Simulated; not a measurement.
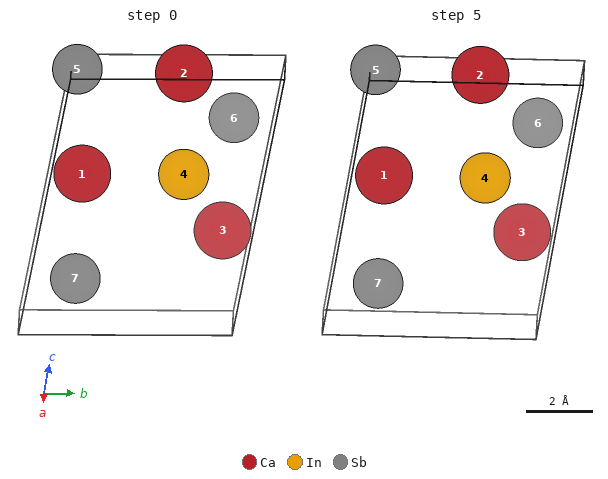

The structure of crystalline Ca3InSb3 (built on the In3AsSe3-8 type type) before (left) and after (right) a relaxation, at one scale.

A spheres-only model of the cell of the calculation, reduced to other axes, seen from a free direction. Lengths and directions refer to the drawn axes.

Case: shaken.

All numbers below come from an electronic-structure code, DFT, PBEsol, plane waves, PAW.

Input file:
```yaml
crystal:
  lattice:
    - [8.4026971827, -2.0834770909, 0.060468935]
    - [8.4133933261, 2.1256067422, 0.0631002452]
    - [-1.2734547945, 0.0007360552, 6.3597337991]
  atoms:
    - { symbol: Ca, position: [0.2783765045, 0.3211743278, 0.849386875] }
    - { symbol: Ca, position: [0.4882284875, 0.4884656401, 0.4674948346] }
    - { symbol: Ca, position: [0.6910733952, 0.6560304096, 0.1337122812] }
    - { symbol: In, position: [0.2803560046, 0.3181037882, 0.3747664362] }
    - { symbol: Sb, position: [0.5182163226, 0.4742990491, -0.0304119894] }
    - { symbol: Sb, position: [0.906641327, 0.8614053554, 1.184787932] }
    - { symbol: Sb, position: [0.1154974933, 0.0956403548, 0.7851448227] }
kpoints:
  mp_grid: { grid: [4, 4, 4] }
hamiltonian:
  xc: pbesol
scf:
  occupations: { method: fermi_dirac, width: 0.05 }
relax:
  f_tol: 0.01
  cell: {}
  max_steps: 120
```

Launched with:
```bash
dft run input.yaml --threads 4 --pin off --max-ram 4608MiB --backend cpu --events-out ev --progress --plain --runs-dir out
```

What changed between the two?

After 4 accepted moves (5 points after the start) the energy has fallen by 34.9 meV per atom. The largest force component goes from 0.98 to 0.0064 eV/Å. The pressure goes from 0.83 to −0.01 GPa. At 1 point the geometry stayed and the basis and grid were re-selected for the new cell (energy shift of less than 0.05 meV per atom at most each time). The largest move relative to the cell is that of Sb6, 0.15 Å roughly along [−2 3 −1]. By element the largest moves are Sb 0.15 Å, Ca 0.12 Å, In 0.10 Å. The drawn cell changes as follows: a 4.209 → 4.268 Å (+1.4 %), b 6.486 → 6.485 Å (0.0 %), c 8.657 → 8.607 Å (−0.6 %), α 79.4° → 81.5°, β 76.2° → 75.7°; the volume changes by +1.2 %. Near-neighbour distances that change, for instance: Ca2–Sb6 3.037 → 3.311 Å, Ca3–Sb7 3.124 → 3.305 Å, Ca3–Sb7 (another image) 3.159 → 3.304 Å, Ca1–Sb6 3.284 → 3.141 Å. Among the angles between lasting bonds that change: Sb5–Ca3–Sb7 63.2° → 58.2°, Sb5–Ca3–Sb6 164.7° → 160.6°, In4–Ca3–Sb7 89.3° → 93.1°. The space group (tolerance 0.01 Å) goes from P1 (No. 1) to Cm (No. 8). Cost: 20 s on 4 threads of AMD EPYC 9R45 96-Core Processor (Zen 5) (shared host), peak memory 0.82 GiB.
